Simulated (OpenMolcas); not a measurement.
# Excited-state calculation, with input and output: SiNH4O (part 3 of 4)

Continued. System: SiNH4O, multiplicity 2, SMILES N[SiH]O. Method: CASPT2/cc-pVDZ-DK, DKH2 (OpenMolcas 26.06). The geometry comes from this level: PBE0-D4/def2-TZVP.

Geometry of the input (Å):
```
N  -0.6949  0.5483  -0.5752
Si 0.2931  0.1590  0.7813
O  1.6229  -0.6724  0.2703
H  -0.3559  1.1681  -1.2948
H  -1.6858  0.6732  -0.4329
H  -0.5991  -0.6619  1.6647
H  1.4809  -1.2824  -0.4590
```

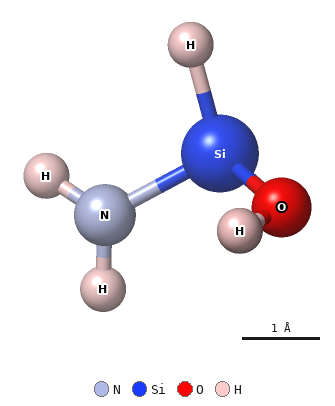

Figure 1. The structure (ball-and-stick view, seen at a tilt).

Log, continued
```
                N1      SI2     O3      H4      H5      H6      H7
      1s      -0.0000  0.0000 -0.0000  0.0076 -0.0034 -0.0320  0.0085
      2s       0.0037  0.0000  0.0032  0.0000  0.0000  0.0000  0.0000
      2px      0.0028 -0.0000  0.0030  0.0000  0.0000  0.0000  0.0000
      2pz      0.1439  0.0000  0.0021  0.0000  0.0000  0.0000  0.0000
      2py      0.2441 -0.0000  0.0023  0.0000  0.0000  0.0000  0.0000
      3s       0.0000  0.0472  0.0000  0.0000  0.0000  0.0000  0.0000
      3px      0.0000  0.1205  0.0000  0.0000  0.0000  0.0000  0.0000
      3pz      0.0000  0.0347  0.0000  0.0000  0.0000  0.0000  0.0000
      3py      0.0000  0.1227  0.0000  0.0000  0.0000  0.0000  0.0000
      *s      -0.0212  0.0065 -0.0063  0.0033  0.0122  0.0057 -0.0048
      *px      0.0002  0.1779  0.0003 -0.0000 -0.0001  0.0019  0.0002
      *pz     -0.0104  0.0135 -0.0036  0.0019  0.0006  0.0002  0.0002
      *py     -0.0044  0.0374  0.0000  0.0013  0.0017  0.0011  0.0001
      *d2+     0.0001  0.0021  0.0000  0.0000  0.0000  0.0000  0.0000
      *d1+     0.0001  0.0298 -0.0000  0.0000  0.0000  0.0000  0.0000
      *d0      0.0003  0.0135  0.0001  0.0000  0.0000  0.0000  0.0000
      *d1-     0.0004  0.0197  0.0001  0.0000  0.0000  0.0000  0.0000
      *d2-     0.0001  0.0078  0.0000  0.0000  0.0000  0.0000  0.0000
      Total    0.3597  0.6332  0.0012  0.0140  0.0109 -0.0231  0.0041

      Total electronic spin=    1.000000
--

      Average orbitals are written to the RASORB file
      Natural orbitals for root   1 are written to the RASORB.1 file
      Natural orbitals for root   2 are written to the RASORB.2 file
      Natural orbitals for root   3 are written to the RASORB.3 file
      Spin density orbitals for root   1 are written to the SPDORB.1 file
      Spin density orbitals for root   2 are written to the SPDORB.2 file
      Spin density orbitals for root   3 are written to the SPDORB.3 file

--- Stop Module: rasscf /rc=_RC_ALL_IS_WELL_ ---
           step6.SpdOrb.1 step6.SpdOrb.2 step6.SpdOrb.3 xmldump
--- Module rasscf spent 2 seconds ---

--- Start Module: caspt2 ---

                                              &CASPT2

                       available to each process: 1.9 GB of memory, 1 thread

++    Wave function specifications:
      -----------------------------

      Number of closed shell electrons          20
      Number of electrons in active shells       5
      Max number of holes in RAS1 space          0
      Max number of electrons in RAS3 space      0
      Number of inactive orbitals               10
      Number of active orbitals                  6
      Number of secondary orbitals              46
      Spin quantum number                      0.5
      State symmetry                             1
      Number of CSFs                           210
      Number of CASSCF root(s) available         3
      CASPT2 state passed to geometry opt.       3
      A file JOBMIX will be created
      This is a MULTI-STATE CASSCF reference
      Number of CI roots used                    3
      These are:                                 1   2   3
      Off-diagonal elements of Heff are computed
--

++    Orbital specifications:
      -----------------------

      Symmetry species                           1
                                                 a
      Frozen orbitals                            4
      Inactive orbitals                         10
      Active orbitals                            6
      Secondary orbitals                        46
      Deleted orbitals                           0
      Number of basis functions                 66
--

++    CASPT2 specifications:
      ----------------------

      Type of calculation                        XMS-CASPT2
      Fock operator                              state-average
      IPEA shift                                 0.25
      Real shift                                 0.00
      Imaginary shift                            0.00
      The input orbitals will be transformed to quasi-canonical
      The input states will be rotated to diagonalize the Fock operator
--

--------------------------------------------------------------------------------
 Estimated memory requirements:
  POLY3 :                   264794
  RHS:                      387429
  SIGMA :                   509440
  PRPCTL:                        0
 Available workspace:    232482842

++ CASPT2 computation for group   1

********************************************************************************
 Multi-State initialization phase begins for group   1
--------------------------------------------------------------------------------

  H0 in the original model space basis:
                1               2               3
   1      -38.67067728     -0.01307404     -0.02506977
   2       -0.01307404    -38.36468258     -0.01438131
   3       -0.02506977     -0.01438131    -38.37042557

  H0 eigenvectors:
                1               2               3
   1        0.99535313      0.01982082     -0.09422996
   2        0.04608941      0.76114175      0.64694590
   3        0.08454536     -0.64828263      0.75669129

********************************************************************************
 Compute H0 matrices for state    1
--------------------------------------------------------------------------------
--------------------------------------------------------------------------------
 H0 matrices have been computed.

********************************************************************************
  CASPT2 EQUATION SOLUTION
--------------------------------------------------------------------------------

  Total nr of CASPT2 parameters:
   Before reduction:      345862
   After  reduction:      345402

 Variance of |WF0>:       1.7517878252

 The contributions to the second order correlation energy in atomic units.
-----------------------------------------------------------------------------------------------------------------------------
  IT.      VJTU        VJTI        ATVX        AIVX        VJAI        BVAT        BJAT        BJAI        TOTAL       RNORM
-----------------------------------------------------------------------------------------------------------------------------
   1    -0.003021   -0.001975   -0.013036   -0.042893   -0.026843   -0.023389   -0.051842   -0.278169   -0.441167    0.007895
   2    -0.003077   -0.002016   -0.013154   -0.043279   -0.027005   -0.023458   -0.051945   -0.278371   -0.442305    0.001226
   3    -0.003078   -0.002018   -0.013153   -0.043283   -0.027000   -0.023458   -0.051946   -0.278354   -0.442289    0.000263
   4    -0.003078   -0.002018   -0.013151   -0.043273   -0.026997   -0.023457   -0.051943   -0.278348   -0.442264    0.000046
   5    -0.003078   -0.002018   -0.013151   -0.043273   -0.026997   -0.023457   -0.051943   -0.278348   -0.442264    0.000009
   6    -0.003078   -0.002018   -0.013151   -0.043273   -0.026997   -0.023457   -0.051943   -0.278348   -0.442265    0.000002
-----------------------------------------------------------------------------------------------------------------------------

  FINAL CASPT2 RESULT:

      Reference energy:        -421.2954012679
      E2 (Non-variational):      -0.4422651516
      E2 (Variational):          -0.4422651323
      Total energy:            -421.7376664001
      Residual norm:              0.0000002849
      Reference weight:           0.87664

      Contributions to the CASPT2 correlation energy
      Active & Virtual Only:         -0.0366077844
      One Inactive Excited:          -0.0982942448
      Two Inactive Excited:          -0.3073631224

++ Denominators, etc.
--------------------------------------------------------------------------------------------------------------
 Report on small energy denominators, large coefficients, and large energy contributions.
CASE  SYMM ACTIVE-MIX  NON-ACTIVE INDICES          DENOMINATOR     RHS VALUE       COEFFICIENT     CONTRIBUTION
ATVX     1  Mu1.0001  Se1.021                       0.27850490      0.00991640     -0.03532583     -0.00035031
ATVX     1  Mu1.0001  Se1.032                       0.85368168     -0.02623550      0.03088276     -0.00081022
BVATP    1  Mu1.0005  Se1.025 Se1.025               1.87117123      0.04651214     -0.02504256     -0.00116478
BJAIP    1  Se1.040 In1.014 Se1.040 In1.014         3.64723189      0.10468968     -0.02882196     -0.00301736
BJAIM    1  Se1.040 In1.013 Se1.040 In1.014         3.71807793     -0.09590736      0.02589725     -0.00248374
--

   (Skipping property calculation,
    use PROP keyword to activate)
********************************************************************************
 Compute H0 matrices for state    2
--------------------------------------------------------------------------------
--------------------------------------------------------------------------------
 H0 matrices have been computed.

********************************************************************************
  CASPT2 EQUATION SOLUTION
--------------------------------------------------------------------------------

  Total nr of CASPT2 parameters:
   Before reduction:      345862
   After  reduction:      345402

 Variance of |WF0>:       1.7061212856

 The contributions to the second order correlation energy in atomic units.
-----------------------------------------------------------------------------------------------------------------------------
  IT.      VJTU        VJTI        ATVX        AIVX        VJAI        BVAT        BJAT        BJAI        TOTAL       RNORM
-----------------------------------------------------------------------------------------------------------------------------
   1    -0.004281   -0.001890   -0.017388   -0.045458   -0.029152   -0.025511   -0.046501   -0.278191   -0.448373    0.009523
   2    -0.004386   -0.001931   -0.017771   -0.045814   -0.029294   -0.025653   -0.046610   -0.278371   -0.449829    0.001985
   3    -0.004385   -0.001932   -0.017775   -0.045808   -0.029276   -0.025674   -0.046607   -0.278339   -0.449795    0.000441
   4    -0.004383   -0.001931   -0.017762   -0.045790   -0.029268   -0.025668   -0.046601   -0.278327   -0.449730    0.000126
   5    -0.004383   -0.001930   -0.017761   -0.045789   -0.029267   -0.025668   -0.046601   -0.278327   -0.449726    0.000071
   6    -0.004383   -0.001931   -0.017763   -0.045792   -0.029268   -0.025669   -0.046602   -0.278328   -0.449736    0.000006
   7    -0.004383   -0.001931   -0.017763   -0.045792   -0.029268   -0.025669   -0.046602   -0.278328   -0.449737    0.000002
-----------------------------------------------------------------------------------------------------------------------------

  FINAL CASPT2 RESULT:

      Reference energy:        -421.1034182095
      E2 (Non-variational):      -0.4497367662
      E2 (Variational):          -0.4497367534
      Total energy:            -421.5531549629
      Residual norm:              0.0000002803
      Reference weight:           0.81006

      Contributions to the CASPT2 correlation energy
      Active & Virtual Only:         -0.0434322789
      One Inactive Excited:          -0.0967769895
      Two Inactive Excited:          -0.3095274977

++ Denominators, etc.
--------------------------------------------------------------------------------------------------------------
 Report on small energy denominators, large coefficients, and large energy contributions.
CASE  SYMM ACTIVE-MIX  NON-ACTIVE INDICES          DENOMINATOR     RHS VALUE       COEFFICIENT     CONTRIBUTION
VJTU     1  Mu1.0001  In1.011                       0.29722453     -0.00044812      0.00202942     -0.00000091
VJTU     1  Mu1.0001  In1.012                       0.25069324      0.00525780     -0.02231794     -0.00011734
VJTU     1  Mu1.0001  In1.013                       0.11896297     -0.00612106      0.05486811     -0.00033585
VJTU     1  Mu1.0001  In1.014                       0.08907753     -0.00016295      0.00163572     -0.00000027
ATVX     1  Mu1.0001  Se1.021                      -0.01202490      0.00312798      0.25561581      0.00079956
ATVX     1  Mu1.0002  Se1.021                       0.24109796      0.00972217     -0.03978637     -0.00038681
ATVX     1  Mu1.0001  Se1.022                       0.03761606      0.00065465     -0.01870897     -0.00001225
ATVX     1  Mu1.0002  Se1.022                       0.29073892      0.00088967     -0.00302691     -0.00000269
ATVX     1  Mu1.0001  Se1.023                       0.04684245     -0.00145585      0.02880281     -0.00004193
ATVX     1  Mu1.0002  Se1.023                       0.29996531      0.00214329     -0.00800044     -0.00001715
ATVX     1  Mu1.0001  Se1.024                       0.09208909      0.00240641     -0.02422989     -0.00005831
ATVX     1  Mu1.0001  Se1.025                       0.24213951      0.00232902     -0.00947146     -0.00002206
ATVX     1  Mu1.0001  Se1.026                       0.28622813      0.00800240     -0.02758519     -0.00022075
ATVX     1  Mu1.0002  Se1.032                       0.81627473     -0.02109260      0.02555843     -0.00053909
AIVX     1  Mu1.0003  In1.011 Se1.022               0.92452759     -0.02718203      0.02991423     -0.00081313
AIVX     1  Mu1.0003  In1.012 Se1.024               0.93246933     -0.02477081      0.02747103     -0.00068048
BVATP    1  Mu1.0001  Se1.024 Se1.024               0.72801599     -0.01799831      0.02606624     -0.00046915
BVATP    1  Mu1.0001  Se1.026 Se1.026               1.11629406     -0.03852790      0.03402849     -0.00131105
BJAIP    1  Se1.040 In1.014 Se1.040 In1.014         3.64723189      0.10468968     -0.02882011     -0.00301717
BJAIM    1  Se1.040 In1.013 Se1.040 In1.014         3.71807793     -0.09590736      0.02588864     -0.00248291
--

   (Skipping property calculation,
    use PROP keyword to activate)
********************************************************************************
 Compute H0 matrices for state    3
--------------------------------------------------------------------------------
--------------------------------------------------------------------------------
 H0 matrices have been computed.

********************************************************************************
  CASPT2 EQUATION SOLUTION
--------------------------------------------------------------------------------

  Total nr of CASPT2 parameters:
   Before reduction:      345862
   After  reduction:      345448

 Variance of |WF0>:       1.7385353312

 The contributions to the second order correlation energy in atomic units.
-----------------------------------------------------------------------------------------------------------------------------
  IT.      VJTU        VJTI        ATVX        AIVX        VJAI        BVAT        BJAT        BJAI        TOTAL       RNORM
-----------------------------------------------------------------------------------------------------------------------------
   1    -0.003136   -0.001991   -0.011758   -0.044735   -0.026658   -0.021551   -0.054513   -0.278186   -0.442528    0.008501
   2    -0.003213   -0.002034   -0.012130   -0.045155   -0.026803   -0.021642   -0.054663   -0.278371   -0.444011    0.002604
   3    -0.003226   -0.002043   -0.012176   -0.045211   -0.026835   -0.021656   -0.054679   -0.278399   -0.444226    0.002347
   4    -0.003208   -0.002033   -0.012065   -0.045107   -0.026799   -0.021633   -0.054643   -0.278353   -0.443840    0.000171
   5    -0.003208   -0.002033   -0.012065   -0.045107   -0.026798   -0.021633   -0.054643   -0.278351   -0.443838    0.000052
   6    -0.003208   -0.002033   -0.012064   -0.045105   -0.026797   -0.021633   -0.054642   -0.278350   -0.443832    0.000009
   7    -0.003208   -0.002033   -0.012064   -0.045105   -0.026797   -0.021633   -0.054642   -0.278350   -0.443832    0.000002
-----------------------------------------------------------------------------------------------------------------------------

  FINAL CASPT2 RESULT:

      Reference energy:        -421.0872009957
      E2 (Non-variational):      -0.4438322992
      E2 (Variational):          -0.4438322796
      Total energy:            -421.5310332752
      Residual norm:              0.0000004201
      Reference weight:           0.72817

      Contributions to the CASPT2 correlation energy
      Active & Virtual Only:         -0.0336968511
      One Inactive Excited:          -0.1029556647
      Two Inactive Excited:          -0.3071797834

++ Denominators, etc.
```

The OpenMolcas run behind this (7 atoms in its input) needed 6.3 s (wall time) on one thread of Arm Neoverse V2. Command: `pymolcas step6.inp > step6.log`. The host was shared with other jobs, which can slow a run.
